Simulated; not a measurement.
**Run report: Li$_{2}$BBr$_{2}$, band-structure calculation**

Li$_{2}$BBr$_{2}$ (5 atoms in the cell), computed with DFT PBE, scalar-relativistic, plane waves, PAW, no spin polarisation.

The structure was made by a generator, so it may or may not be a known phase.

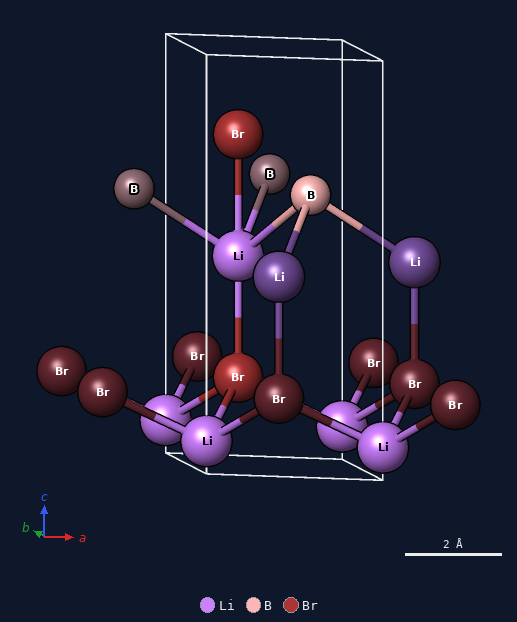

The input geometry (ball-and-stick view of the cell of the calculation, seen slightly off an axis; neighbours outside the cell are drawn fainter). An atom can appear more than once, as a periodic image.

Key numbers

| quantity | value |
| --- | --- |
| outcome | converged |
| space group (tolerance 0.01 Å) | P3m1 (156) |
| electrons treated | 23 |
| free energy | −6132.0354 eV |
| Fermi energy | 4.067 eV |
| gap on the k-point mesh | none (metallic) |
| pressure | 0.02 GPa |
| largest force (length of the vector) | 0.008 eV/Å |
| hardware | 1 thread of Intel Xeon @ 2.50GHz (Skylake/Cascade Lake), 189 GiB of memory available, shared host |
| wall time | 2.9 min |
| peak memory | 0.51 GiB |

Notes

The cell holds an odd number of electrons but the run has no spin polarisation, so a band is left half filled.

Input
```yaml
crystal:
  lattice:
    - [3.8616033953, 0.0, 0.0]
    - [-1.9308016977, 3.3442466396, 0.0]
    - [0.0, 0.0, 8.8260154298]
  atoms:
    - { symbol: Li, position: [0.0, 0.0, 0.0785477205] }
    - { symbol: Li, position: [0.3333333333, 0.6666666667, 0.491820284] }
    - { symbol: B, position: [0.6666666667, 0.3333333333, 0.6584764788] }
    - { symbol: Br, position: [0.3333333333, 0.6666666667, 0.2016157895] }
    - { symbol: Br, position: [0.3333333333, 0.6666666667, 0.7815951072] }
basis:
  ecutwfc: 420
kpoints:
  mp_grid: { grid: [12, 12, 4] }
  band_path:
    path:
      - [[0.0, 0.0, 0.0], [0.5, 0.0, 0.0], [0.33333333, 0.33333333, 0.0], [0.0, 0.0, 0.0], [0.0, 0.0, 0.5], [0.5, 0.0, 0.5], [0.33333333, 0.33333333, 0.5], [0.0, 0.0, 0.5]]
      - [[0.5, 0.0, 0.5], [0.5, 0.0, 0.0]]
      - [[0.33333333, 0.33333333, 0.5], [0.33333333, 0.33333333, 0.0]]
    npoints: 14
hamiltonian:
  xc: pbe
scf:
  occupations: { method: gaussian, width: 0.1 }
  n_extra_bands: 12
output:
  forces: true
  stress: true
  eigenvalues: true
  populations: true
  dos: { projected: true, de: 0.02, nscf_kmesh: { grid: [15, 15, 5] } }
  bader: true
  write_density: true
  write_potential: true
  elf: true
  volumetric_format: npy
```

Run as:
```bash
dft run input.yaml --threads 1 --pin off --max-ram 2560MiB --backend cpu --events-out ev --progress --plain --runs-dir out
```

Log
```
scf.n_extra_bands = 12 over 12 filled bands (N_el = 23.0): the run solves 24 bands
Engine: dft, x86_64-unknown-linux-gnu
Pseudopotentials: kind: paw
Pseudopotential: Li, paw, valence charge 3, recommended cutoff 420 eV (normal), Li.paw
Pseudopotential: B, paw, valence charge 3, recommended cutoff 420 eV (normal), B.paw
Pseudopotential: Br, paw, valence charge 7, recommended cutoff 420 eV (normal), Br.paw
Functional definition: PBE
  parameter kappa = 0.804
  parameter beta = 0.06672455060314922
  exchange = pbe_x(kappa = kappa, mu = beta*pi^2/3)
  correlation = pbe_c(beta = beta)
Crystal: 5 atoms, lattice volume = 113.981 Å³
Basis set: ecut = 420 eV, 2249 PW (Γ), exchange–correlation on 54×54×120 points (8 copies of the dense FFT grid, shifted against one another)
Bands: 24, of which v1, the nominal top of the filled ones, is band 12 counted from 1 (11 counted from 0)
Symmetry: 6 space group operations
Space group: P3m1 (ITA 156), of the structure as read, at distance tolerance 4.8e-5 Å
k-points: 69 of 576 (time reversal used)
Non-local potential: Li, projectors of the file, l = 0: 3, l = 1: 2, l = 2: 1
Non-local potential: B, projectors of the file, l = 0: 2, l = 1: 2, l = 2: 1
Non-local potential: Br, projectors of the file, l = 0: 2, l = 1: 2, l = 2: 2
PAW form: soft (Blöchl's): semilocal exchange-correlation on the pseudo side does not see the compensation charge
PAW one-centre angular grid: Li, 110 points (default); XC on 64 Gauss nodes
PAW one-centre angular grid: B, 110 points (default); XC on 64 Gauss nodes
PAW one-centre angular grid: Br, 110 points (default); XC on 64 Gauss nodes
Initial density: superposition of atomic densities (neutral atoms: chi_scale 0, normalization atom), corrected by the library's trained network
Initial wavefunctions: pseudopotential atomic-orbital guess
Functional: x = pbe(κ = 0.804, μ = 0.2195149727645171), c = pbe(β = 0.06672455060314922)
SCF iter   1: F=—  HF=-6132.038021 eV  |F-HF|=—  |Δ(HF+E_count)|=         —  Δρ=4.51e-3  dr2=2.39e-2  ethr=1.77e-3  ⟨swp⟩=7.2  Hψ=9191  notcnv=0  defer=78
preconditioner: auto → Kerker (q_TF=auto, 2.089 Å⁻¹)  [metal: Δε(μ)=0.050 eV  Ē_g=9.887 eV  σ=0.100 eV  W_gap=0.26  n_scr=22 (ndim 8)  ℏωp=13.5 eV  f_vac=0.003  D(μ)=2.60/eV (n_scr^D=22)]
SCF iter   2: F=—  HF=-6132.035586 eV  |F-HF|=—  |Δ(HF+E_count)|=   2.44e-3  Δρ=2.52e-3  dr2=8.12e-3  ethr=1.04e-4  ⟨swp⟩=1.4  Hψ=2248  notcnv=0  defer=101
SCF iter   3: F=—  HF=-6132.035234 eV  |F-HF|=—  |Δ(HF+E_count)|=   3.52e-4  Δρ=3.93e-4  dr2=3.39e-4  ethr=3.53e-5  ⟨swp⟩=2.0  Hψ=1645  notcnv=0  defer=101
SCF iter   4: F=—  HF=-6132.035409 eV  |F-HF|=—  |Δ(HF+E_count)|=   1.75e-4  Δρ=1.42e-4  dr2=8.73e-5  ethr=1.48e-6  ⟨swp⟩=2.5  Hψ=1789  notcnv=0  defer=101
SCF iter   5: F=—  HF=-6132.035358 eV  |F-HF|=—  |Δ(HF+E_count)|=   5.06e-5  Δρ=5.34e-5  dr2=2.65e-5  ethr=3.80e-7  ⟨swp⟩=2.5  Hψ=1690  notcnv=0  defer=101
SCF iter   6: F=—  HF=-6132.035356 eV  |F-HF|=—  |Δ(HF+E_count)|=   1.76e-6  Δρ=2.57e-5  dr2=5.87e-6  ethr=1.15e-7  ⟨swp⟩=2.3  Hψ=1622  notcnv=0  defer=101
SCF iter   7: F=—  HF=-6132.035356 eV  |F-HF|=—  |Δ(HF+E_count)|=   6.81e-7  Δρ=1.21e-5  dr2=1.11e-6  ethr=2.55e-8  ⟨swp⟩=2.3  Hψ=1600  notcnv=0  defer=101
SCF iter   8: F=—  HF=-6132.035356 eV  |F-HF|=—  |Δ(HF+E_count)|=   1.00e-7  Δρ=6.68e-6  dr2=2.92e-7  ethr=4.84e-9  ⟨swp⟩=2.9  Hψ=1801  notcnv=0  defer=101
SCF iter   9: F=—  HF=-6132.035356 eV  |F-HF|=—  |Δ(HF+E_count)|=   7.49e-8  Δρ=3.20e-6  dr2=1.07e-7  ethr=4.35e-10  ⟨swp⟩=14.4  Hψ=11452  notcnv=0
SCF iter  10: F=-6132.035356 eV  HF=-6132.035356 eV  |F-HF|=3.60e-9  |Δ(HF+E_count)|=   2.89e-8  Δρ=1.41e-6  dr2=1.12e-8  ethr=4.35e-10  ⟨swp⟩=8.2  Hψ=7269  notcnv=0
SCF 1 converged in 10 iterations: F = -6132.035356 eV  dr2 = 1.12e-8
  greatest PAW one-centre occupation: 1.000 electrons in one spin orbital (limit 2), on the Li atom at site 0 (counted from 0), in its partial waves of l = 0
```

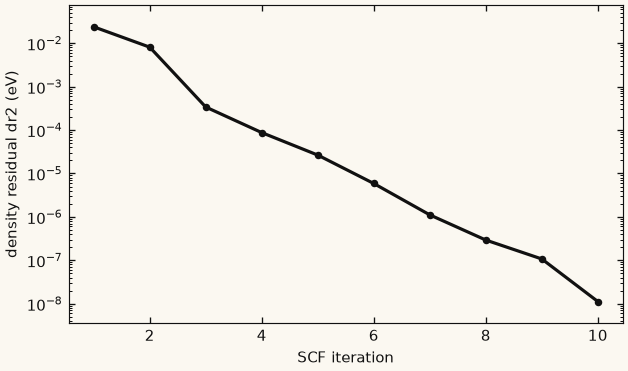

Convergence of the self-consistent field: density residual dr2 against the SCF iteration. The residual falls at every step.

```
NSCF: frozen V_eff on 129 k-points
NSCF: frozen V_eff on 119 k-points
SCF converged after 10 iterations
Free energy (F): -6132.035356 eV
Harris-Foulkes:  -6132.035356 eV  (|F-HF|=3.60e-9)
Internal energy: -6132.023082 eV  (E = F + TS)
E sigma→0 (E₀):  -6132.029219 eV
Entropy (-TS):   -0.012273 eV (-2.455 meV/atom)
Fermi energy:    4.067000 eV
--- Per-component energies (eV) ---
  E_band       = -234.123418
  E_kinetic    = 345.263961
  E_local      = -801.590015  (includes V_loc(G=0)·N_el)
  E_nonlocal   = 90.202713
  E_hartree    = 225.267270
  E_xc         = -578.066627
  E_vxc        = -267.057447  (∫ρ·V_xc dr)
  E_paw        = -4614.002757  (= ΣΔE_a)
  E_vpaw       = -51.477020  (= ΣTr[D̂ρ^β])
  E_aug_tail   = 0.000023  (compensation charges beyond the density's cutoff)
  E_ewald      = -799.097652
  E_smearing   = -0.012273  (= −TS)
  E_closure    = 0.000000  (closes the sum)
  Σ components = -6132.035356   (vs F -6132.035356, Δ=0.00e0)
--- Forces (eV/Å), atoms counted from 1 ---
  atom   1  Li     0.00000000    -0.00000000     0.00404875
  atom   2  Li     0.00000000    -0.00000000     0.00755164
  atom   3  B      0.00000000    -0.00000000    -0.00840429
  atom   4  Br    -0.00000000    -0.00000000     0.00018351
  atom   5  Br    -0.00000000     0.00000000    -0.00341895
  max |Σ_I F_I| component: 3.93e-5 eV/Å
--- Stress (GPa, compression-positive) ---
        0.043189       0.000000       0.000000
        0.000000       0.043189       0.000000
        0.000000       0.000000      -0.038868
  P = ⅓ Tr σ = 0.0158 GPa (0.158 kbar)
--- Band table (eV; the first three rows and the last of 69) ---
  k-point 0: bands = ["-43.6628", "-43.2520", "-13.3339", "-12.5037", "-3.2623", "-1.0298", "-0.2611", "-0.2611", "0.5954", "0.5954", "0.9732", "3.4244", "5.2996", "5.2996", "6.3187", "7.7843", "9.0003", "10.0744", "10.0744", "11.0444", "11.0444", "11.4080", "12.6464", "13.4237"]
  k-point 1: bands = ["-43.6628", "-43.2520", "-13.3341", "-12.5036", "-3.2333", "-1.1644", "-0.2599", "-0.2599", "0.5933", "0.5933", "1.1506", "3.4337", "5.3024", "5.3024", "6.2198", "7.7535", "8.8096", "10.0449", "10.0449", "11.1620", "11.1620", "11.6689", "12.5826", "13.2549"]
  k-point 2: bands = ["-43.6628", "-43.2520", "-13.3342", "-12.5034", "-3.2023", "-1.2868", "-0.2587", "-0.2587", "0.5913", "0.5913", "1.3175", "3.4454", "5.3051", "5.3051", "6.1058", "7.7331", "8.6535", "10.0174", "10.0174", "11.3084", "11.3084", "11.9503", "12.4419", "12.9148"]
  k-point 68: bands = ["-43.6618", "-43.2513", "-12.8141", "-12.1488", "-3.9305", "-2.2515", "-1.5555", "-1.2157", "-1.0668", "-0.3743", "1.4491", "4.4800", "5.6746", "6.0676", "7.3086", "7.4235", "9.3718", "9.7516", "10.1229", "10.6525", "11.2164", "11.6101", "12.1098", "12.9013"]
--- Löwdin populations: 5 sites ---
  site symbol       q [e]
     0     Li      2.3637
     1     Li      2.3849
     2      B      3.6696
     3     Br      7.5607
     4     Br      6.8296
  spilling = 0.008325 (of n_electrons = 23.000000)
--- Bader charges: 5 sites ---
  site symbol  charge [e]  shift [e]
     0     Li      0.8883     0.0005
     1     Li      0.8756     0.0005
     2      B     -0.3554     0.0004
     3     Br     -0.9150     0.0006
     4     Br     -0.4935     0.0000
  estimated error of the sums over rays = 3.2e-4 e
```

File bader_charges.tsv
```
# site	symbol	x_ang	y_ang	z_ang	partial_charge_e	electrons	volume_ang3	relative_density_drop	shared_charge_e	partial_wave_shift_e
# quadrature_error_electrons = 3.2e-4
0	Li	0.0000	0.0000	0.6933	0.88829	2.11171	4.53	-	0.88829	0.00048
1	Li	0.0000	2.2295	4.3408	0.87563	2.12437	4.84	-	0.87563	0.00053
2	B	1.9308	1.1147	5.8117	-0.35540	5.35540	26.97	-	-0.35540	0.00044
3	Br	0.0000	2.2295	1.7795	-0.91504	35.91504	43.72	-	-0.91504	0.00061
4	Br	0.0000	2.2295	6.8984	-0.49347	35.49347	33.93	-	-0.49347	0.00004
```

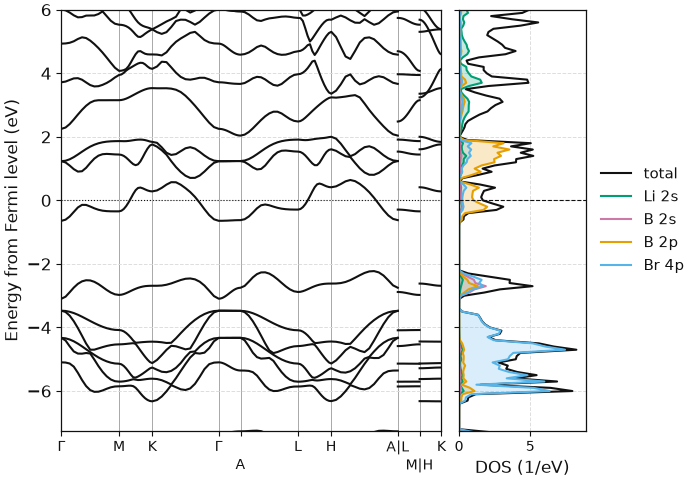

Band structure along Γ–M–K–Γ–A–L–H–A|L–M|H–K and density of states (projected on Löwdin-orthogonalised atomic shells), with energies from the Fermi level. Bands cross the Fermi level: a metal at this level of theory.

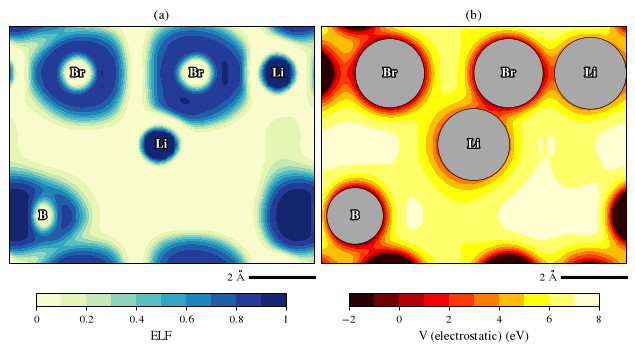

(a) electron localisation function; (b) electrostatic potential (local pseudopotential plus Hartree) felt by an electron on the (110) plane of the conventional cell. Grey discs, where drawn, cover atomic cores. Li–Br (2.48 Å): the ELF is about 0.85 at the midpoint. Li–Br (2.56 Å): the ELF is about 0.85 at the midpoint (a polar contact without a shared pair, in a metal). The strong features right at Li lie inside the PAW spheres (semicore, d or f shells) and say nothing about bonding. Outside the cores the potential energy rises away from the atoms and is highest about 1.7 Å from the nearest atoms; outside the discs it spans about 9 eV, and its zero is arbitrary. The fields are those of the smooth PAW valence density.

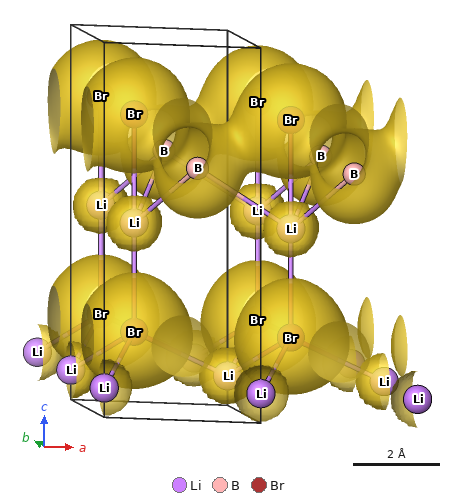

Isosurface of the valence electron density at 0.2 e/Å³ (yellow), seen slightly off an axis. Sticks mark near contacts. The outline is the cell set on symmetry axes. At this value the density is joined into sheets; it holds about 75 % of the electrons treated as valence (semicore included). It is pinched off along the Li–Br (2.48 Å), Li–B (2.67 Å) and Li–Br (2.56 Å) contacts. On the grid the lowest density along these lines, outside the cores, is 0.16 e/Å³ (Li–Br, 2.48 Å), 0.07 e/Å³ (Li–B, 2.67 Å) and 0.11 e/Å³ (Li–Br, 2.56 Å).
